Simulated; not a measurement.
C4H11Ga···HF

```yaml
atoms:
  - { symbol: Ga, position_ang: [-0.0938, 0.0195, -0.0210] }
  - { symbol: C, position_ang: [-0.1913, 0.4385, 1.9764] }
  - { symbol: H, position_ang: [-1.2056, 0.3006, 2.4015] }
  - { symbol: H, position_ang: [0.5419, -0.0367, 2.6718] }
  - { symbol: H, position_ang: [0.0558, 1.5200, 2.0530] }
  - { symbol: C, position_ang: [1.6597, 0.3304, -0.9169] }
  - { symbol: H, position_ang: [1.7331, -0.3815, -1.7679] }
  - { symbol: H, position_ang: [1.6105, 1.3390, -1.3872] }
  - { symbol: C, position_ang: [2.8853, 0.2192, -0.0010] }
  - { symbol: H, position_ang: [3.8404, 0.4017, -0.5396] }
  - { symbol: H, position_ang: [2.8433, 0.9482, 0.8357] }
  - { symbol: H, position_ang: [2.9613, -0.7896, 0.4566] }
  - { symbol: C, position_ang: [-1.8343, -0.2263, -0.9388] }
  - { symbol: H, position_ang: [-2.4807, -0.9286, -0.3741] }
  - { symbol: H, position_ang: [-2.3685, 0.7468, -0.9875] }
  - { symbol: H, position_ang: [-1.7206, -0.6023, -1.9748] }
  - { symbol: F, position_ang: [0.3957, -2.0977, 0.9481] }
  - { symbol: H, position_ang: [0.2960, -1.4272, 1.6313] }
```

Computed with RKS PBE/def2-SVP.

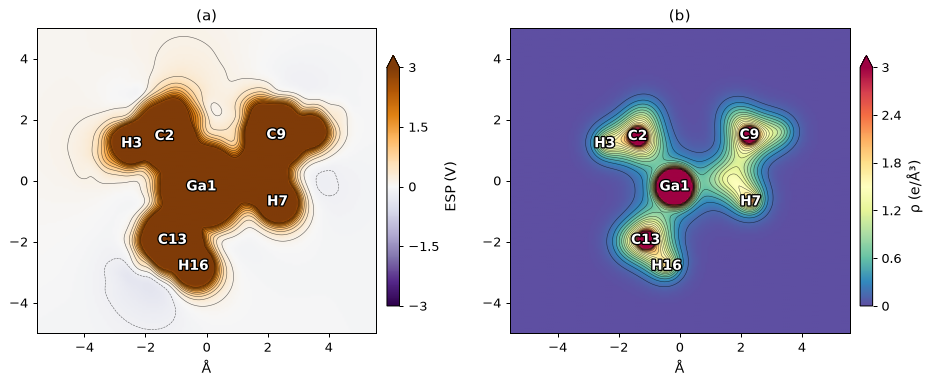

Figure 1. (a) electrostatic potential; (b) electron density on the plane of atoms C2, Ga1 and C13.

Q: Describe what can be read from this map.

A: The plane passes through Ga, C and H nuclei.
C–Ga (1.98 Å): ρ at the midpoint is about 0.76 e/Å³.
C–Ga (2.04 Å): ρ is about 0.69 e/Å³ halfway.
C–H (1.11 Å): ρ is about 1.8 e/Å³ halfway.
Outside the dense part of the complex the potential is most negative (−0.4 V) near C13.

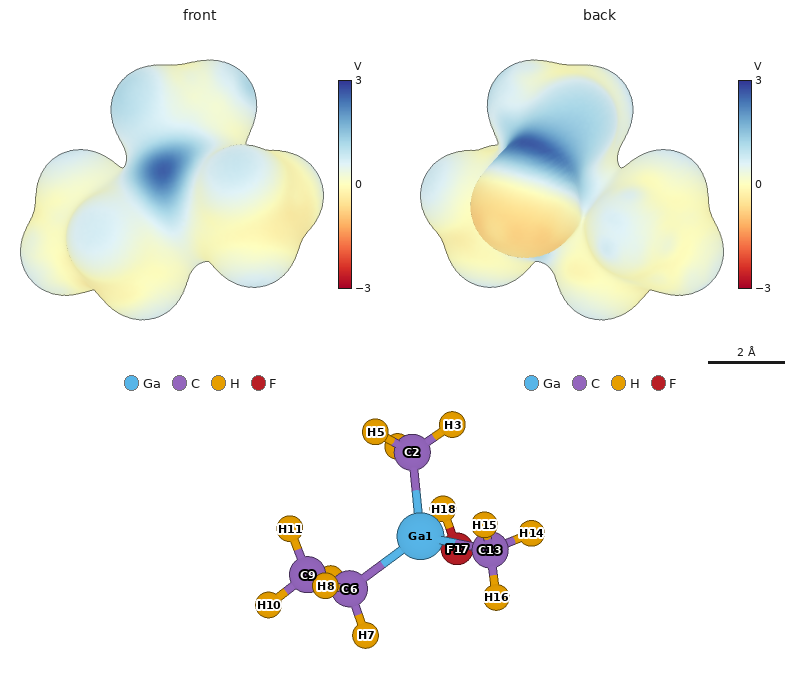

Figure 2. The molecular electrostatic potential painted on the density surface at 0.004 e/bohr³, seen from the front and from behind; the colour scale runs from red (negative) to blue (positive). The bare structure is drawn below in the same view.

Q: Where is the surface potential most negative and most positive?

A: The most negative region (about −0.7 V) lies over F17, the most positive (about +2.5 V) over Ga1 and H18.

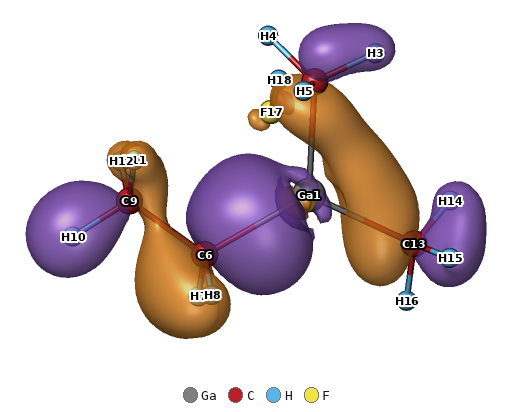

Figure 3. The HOMO at ±0.1 Å⁻³ᐟ² (orange and purple are the two phases), seen at a tilt.

Q: What is the character of this orbital?

A: By Hirshfeld shares it lies mainly on C6 (about 35 %), Ga1 (about 20 %), C13 (about 10 %) and C9 (about 10 %). Its energy is −5.81 eV.

The PBE/def2-SVP relaxation behind this (18 atoms in its input) took 80 s (wall time) on 4 threads of Arm Neoverse V2, with a peak memory of 0.25 GiB. Command: `dft run input.yaml --threads 4 --pin off --max-ram 5120MiB --backend cpu --events-out ev --progress --plain --runs-dir out`. The host was shared, and the program was a development build.
